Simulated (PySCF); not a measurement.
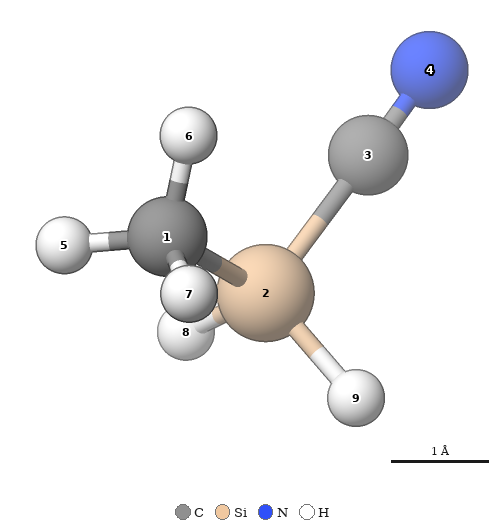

*The input geometry (ball-and-stick view, seen at a tilt; atoms are numbered from 1 in the order of the input).*

Frequency calculation, with input and output: C2H5NSi

- system: C2H5NSi
- method: HF/def2-SVP, RHF, dispersion D3(BJ) (PySCF 2.14.0)

The geometry was optimised with HF/def2-SVP saddle symmetrised. Figures and captions count atoms from 1; the log counts them from 0 in places.

## The program's output
```
converged SCF energy = -421.896598540447
E(HF) = -421.896598540

WARN: DFTD3 does not support analytical Hessian, using finite difference

WARN: Mole.unit (angstrom) is changed to Bohr

Mode                                 0                   1                   2
Irrep
Freq [cm^-1]                     -179.7731            156.5084            275.9116
Reduced mass [au]                   1.0401              4.2165              3.7830
Force const [Dyne/A]               -0.0198              0.0609              0.1697
Char temp [K]                       0.0000            225.1808            396.9754
Normal mode                   x     y     z       x     y     z       x     y     z
       0   C                -0.00 -0.01 -0.01    0.15 -0.02 -0.04    0.00  0.01  0.01
       1  Si                 0.01  0.01  0.02   -0.04 -0.04  0.04    0.00  0.00  0.00
       2   C                -0.01 -0.02 -0.02   -0.04 -0.03  0.04   -0.06 -0.13 -0.16
       3   N                -0.01 -0.01 -0.02   -0.04  0.12 -0.08    0.04  0.08  0.10
       4   H                 0.37 -0.15 -0.40    0.18  0.04 -0.09   -0.04  0.04  0.05
       5   H                 0.15  0.32  0.41    0.24 -0.14  0.02   -0.01 -0.02 -0.03
       6   H                -0.53 -0.20 -0.04    0.18  0.04 -0.09    0.07  0.02  0.03
       7   H                -0.04  0.02  0.10   -0.08 -0.01  0.04   -0.20  0.06  0.22
       8   H                 0.08  0.07  0.01   -0.08 -0.01  0.04    0.28  0.12  0.00
Mode                                 3                   4                   5
Irrep
Freq [cm^-1]                      401.2731            561.6031            608.8346
Reduced mass [au]                   5.7664              1.1940              8.0637
Force const [Dyne/A]                0.5471              0.2219              1.7611
Char temp [K]                     577.3427            808.0218            875.9775
Normal mode                   x     y     z       x     y     z       x     y     z
       0   C                 0.06 -0.03  0.01    0.00 -0.00  0.00    0.03 -0.04  0.02
       1  Si                -0.02 -0.03  0.03    0.02  0.03  0.04    0.11  0.00 -0.04
       2   C                -0.02  0.19 -0.14   -0.02 -0.04 -0.06   -0.13  0.02  0.03
       3   N                -0.03 -0.06  0.06    0.00  0.01  0.01   -0.15  0.03  0.03
       4   H                 0.09  0.04 -0.06    0.07 -0.35  0.04   -0.00 -0.11  0.09
       5   H                 0.15 -0.15  0.07   -0.04 -0.09 -0.11   -0.05  0.07 -0.03
       6   H                 0.09  0.04 -0.06   -0.15  0.16 -0.27   -0.00 -0.11  0.08
       7   H                 0.07 -0.08  0.04    0.01  0.19 -0.49    0.10  0.00 -0.03
       8   H                 0.07 -0.08  0.04   -0.15 -0.49  0.11    0.10  0.00 -0.04
Mode                                 6                   7                   8
Irrep
Freq [cm^-1]                      757.7592            776.5930            819.0574
Reduced mass [au]                   2.9445              1.1970              1.3564
Force const [Dyne/A]                0.9962              0.4253              0.5361
Char temp [K]                    1090.2468           1117.3445           1178.4412
Normal mode                   x     y     z       x     y     z       x     y     z
       0   C                -0.07  0.15 -0.09    0.01  0.02  0.01    0.07  0.05 -0.06
       1  Si                 0.04 -0.07  0.04   -0.01 -0.03 -0.03    0.00 -0.05  0.04
       2   C                -0.02 -0.01  0.01    0.03  0.06  0.07    0.00  0.04 -0.03
       3   N                -0.03  0.01  0.01   -0.01 -0.01 -0.01    0.00 -0.01  0.00
       4   H                -0.03  0.24 -0.18    0.03 -0.17  0.05   -0.09 -0.14  0.20
       5   H                 0.01  0.06 -0.05   -0.03 -0.04 -0.07   -0.28  0.48 -0.28
       6   H                -0.03  0.24 -0.17   -0.07  0.11 -0.13   -0.11 -0.19  0.14
       7   H                 0.18 -0.16  0.06   -0.55  0.27  0.08   -0.28  0.13  0.03
       8   H                 0.16 -0.15  0.06    0.58 -0.18  0.03   -0.31  0.11 -0.01
Mode                                 9                  10                  11
Irrep
Freq [cm^-1]                      932.1070            975.7957           1033.6676
Reduced mass [au]                   1.2823              1.2415              1.0573
Force const [Dyne/A]                0.6564              0.6965              0.6656
Char temp [K]                    1341.0944           1403.9527           1487.2176
Normal mode                   x     y     z       x     y     z       x     y     z
       0   C                 0.03  0.07  0.09   -0.07 -0.00  0.03    0.01 -0.00 -0.00
       1  Si                -0.01 -0.02 -0.03    0.06 -0.03  0.00   -0.02 -0.03  0.03
       2   C                -0.00 -0.00 -0.00   -0.00  0.02 -0.01   -0.00  0.00  0.00
       3   N                 0.00  0.00  0.00   -0.01 -0.00  0.00   -0.00  0.00 -0.00
       4   H                 0.14 -0.44  0.14    0.05  0.14 -0.16   -0.01 -0.00  0.01
       5   H                -0.06 -0.12 -0.15    0.12 -0.24  0.14   -0.03  0.04 -0.02
       6   H                -0.21  0.30 -0.32    0.06  0.18 -0.13   -0.01 -0.01  0.00
       7   H                 0.18 -0.21  0.23   -0.44  0.30 -0.09    0.16  0.09 -0.66
       8   H                -0.12  0.32 -0.08   -0.45  0.32 -0.08    0.38  0.57 -0.05
Mode                                12                  13                  14
Irrep
Freq [cm^-1]                     1400.6792           1561.0716           1562.8291
Reduced mass [au]                   1.2453              1.0486              1.0479
Force const [Dyne/A]                1.4394              1.5055              1.5080
Char temp [K]                    2015.2655           2246.0345           2248.5632
Normal mode                   x     y     z       x     y     z       x     y     z
       0   C                -0.04  0.10 -0.07    0.05 -0.00 -0.03   -0.03 -0.03 -0.04
       1  Si                 0.00 -0.01  0.00    0.00 -0.00 -0.00   -0.00 -0.00 -0.00
       2   C                -0.00  0.00 -0.00    0.00 -0.00  0.00    0.00  0.00  0.00
       3   N                -0.00 -0.00  0.00    0.00  0.00 -0.00   -0.00 -0.00 -0.00
       4   H                -0.02 -0.48  0.15   -0.44  0.28  0.45   -0.18 -0.27  0.25
       5   H                 0.33 -0.36  0.17    0.27 -0.15  0.21    0.14  0.46  0.51
       6   H                 0.08 -0.27  0.42   -0.54 -0.07 -0.23    0.40  0.30 -0.21
       7   H                -0.02  0.01 -0.02   -0.01  0.01 -0.00    0.01 -0.02  0.02
       8   H                -0.01  0.02  0.00   -0.01  0.02 -0.00   -0.01  0.02 -0.01
Mode                                15                  16                  17
Irrep
Freq [cm^-1]                     2372.2488           2379.6114           2581.2362
Reduced mass [au]                   1.0479              1.0334             12.7714
Force const [Dyne/A]                3.4746              3.4478             50.1355
Char temp [K]                    3413.1379           3423.7311           3713.8242
Normal mode                   x     y     z       x     y     z       x     y     z
       0   C                 0.00 -0.00 -0.00    0.00 -0.00  0.00   -0.00  0.00 -0.00
       1  Si                -0.00 -0.01 -0.03    0.02  0.03 -0.00   -0.01  0.00  0.00
       2   C                -0.00 -0.00 -0.00   -0.00  0.00  0.00    0.21 -0.04 -0.05
       3   N                 0.00 -0.00 -0.00    0.00 -0.00 -0.00   -0.17  0.03  0.04
       4   H                -0.00  0.00 -0.00    0.00  0.00  0.00   -0.00 -0.00 -0.00
       5   H                -0.00  0.00 -0.00   -0.00  0.00 -0.00   -0.00 -0.00  0.00
       6   H                 0.00 -0.01 -0.00    0.00  0.00 -0.00   -0.00  0.00  0.00
       7   H                 0.17  0.27  0.07   -0.46 -0.76 -0.24   -0.01 -0.00 -0.00
       8   H                -0.05  0.13  0.91   -0.01  0.06  0.33   -0.00  0.00  0.01
Mode                                18                  19                  20
Irrep
Freq [cm^-1]                     3208.0432           3304.6426           3311.6769
Reduced mass [au]                   1.0356              1.1034              1.1037
Force const [Dyne/A]                6.2796              7.0999              7.1315
Char temp [K]                    4615.6598           4754.6449           4764.7657
Normal mode                   x     y     z       x     y     z       x     y     z
       0   C                 0.01 -0.04  0.02   -0.02  0.04  0.08   -0.08 -0.03 -0.00
       1  Si                -0.00  0.00 -0.00   -0.00  0.00  0.00   -0.00 -0.00 -0.00
       2   C                -0.00  0.00 -0.00    0.00  0.00 -0.00    0.00  0.00 -0.00
       3   N                 0.00  0.00 -0.00    0.00  0.00 -0.00    0.00  0.00 -0.00
       4   H                -0.41 -0.14 -0.34   -0.33 -0.10 -0.26    0.49  0.15  0.41
       5   H                 0.43  0.18 -0.29    0.31  0.14 -0.21    0.52  0.23 -0.38
       6   H                -0.18  0.44  0.37    0.23 -0.55 -0.45   -0.00 -0.02 -0.01
       7   H                -0.00 -0.00 -0.00   -0.00 -0.00 -0.00    0.00  0.00  0.00
       8   H                -0.00  0.00  0.00    0.00 -0.00 -0.00   -0.00  0.00  0.00
temperature 350.0000 [K]
pressure 101325.00 [Pa]
Rotational constants [GHz] 14.34775 3.35075 2.85451
Symmetry number 1
Zero-point energy (ZPE) 0.06602 [Eh]   173345.771 [J/mol]
                           tot       elec      trans        rot        vib
Entropy [J/mol/K]       310.419      0.000    165.268    107.701     37.449
Cv [J/mol/K]             78.395      0.000     12.472     12.472     53.451
Cp [J/mol/K]             86.709      0.000     20.786     12.472     53.451
Internal energy [J/mol]                      4365.091   4365.091 181445.598
Internal energy [Eh]   -421.82416  -421.89660
Enthalpy [J/mol]                             7275.152   4365.091 181445.598
Enthalpy [Eh]          -421.82306
Gibbs free energy [J/mol]                  -50568.802 -33330.366 168338.500
Gibbs free energy [Eh] -421.86444
```

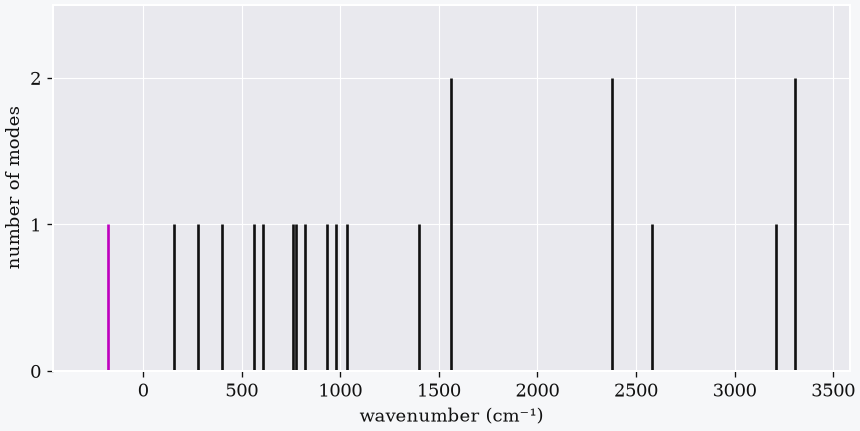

*Harmonic vibrational wavenumbers from the force constants; neighbouring modes closer than 16 cm⁻¹ are counted in one stick, and imaginary ones are drawn at negative wavenumbers.*

21 modes from 180i to 3312 cm⁻¹, 1 imaginary beyond 8i (180i cm⁻¹): a first-order saddle point, if the geometry is stationary.

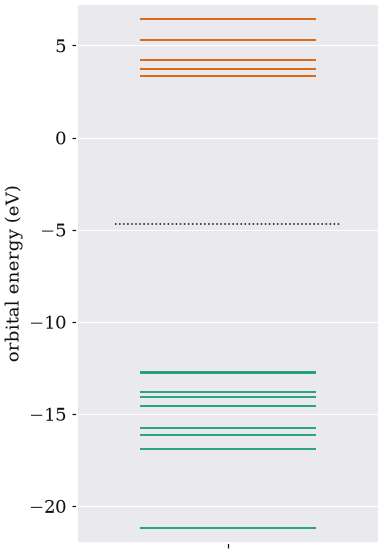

*Orbital energies near the frontier; the dotted line parts filled from empty levels, and levels within 0.02 eV of each other stand side by side.*

Highest filled −12.71 eV, lowest empty 3.35 eV, 16.06 eV apart.

The run was set up as follows.

## Input file (input.py)
```python
from pyscf import gto, scf, symm
from pyscf.hessian import thermo

molecule = gto.Mole()
molecule.atom = 'geometry.xyz'
molecule.verbose = 3
molecule.spin = 0
molecule.basis = 'def2-svp'
molecule.max_memory = 1860
molecule.build()

myscf = scf.RHF(molecule)
myscf = myscf.density_fit(auxbasis='cc-pvdz-jkfit')
myscf.disp = 'd3bj'
myscf.kernel()

e_final = myscf.e_tot
print('E(%s) = %.9f' % ('HF', e_final))
hess = myscf.Hessian().kernel()
modes = thermo.harmonic_analysis(molecule, hess)
thermo.dump_normal_mode(molecule, modes)
symm.geom.TOLERANCE = 1e-3  # for the symmetry number
th = thermo.thermo(myscf, modes['freq_au'], 350, 101325)
thermo.dump_thermo(molecule, th)
```

## File geometry.xyz
```
9
C2H5NSi
C     -1.268731     1.347126    -0.607662
Si    -0.747064    -0.146988     0.383505
C      1.052835    -0.500139     0.017068
N      2.146064    -0.694816    -0.221173
H     -2.082748     1.093005    -1.282962
H     -0.433475     1.716485    -1.199143
H     -1.603025     2.146179     0.052135
H     -1.484337    -1.367046     0.016789
H     -0.829893     0.069706     1.838144
```

Launch command:
```bash
OMP_NUM_THREADS=1 python input.py
```

## Key numbers

- outcome: converged
- total energy: −421.896599 hartree
- dispersion energy: −0.052056 hartree
- basis functions: 85
- HOMO: −12.71 eV
- LUMO: 3.35 eV
- zero-point energy: 0.066024 hartree
- dipole moment: 4.05 D
- wavenumbers, lowest and highest: 180i and 3312 cm⁻¹
- hardware: 1 thread of Intel Xeon @ 2.50GHz (Skylake/Cascade Lake), 189 GiB of memory available, shared host
- wall time: 46 s
- peak memory: 0.63 GiB
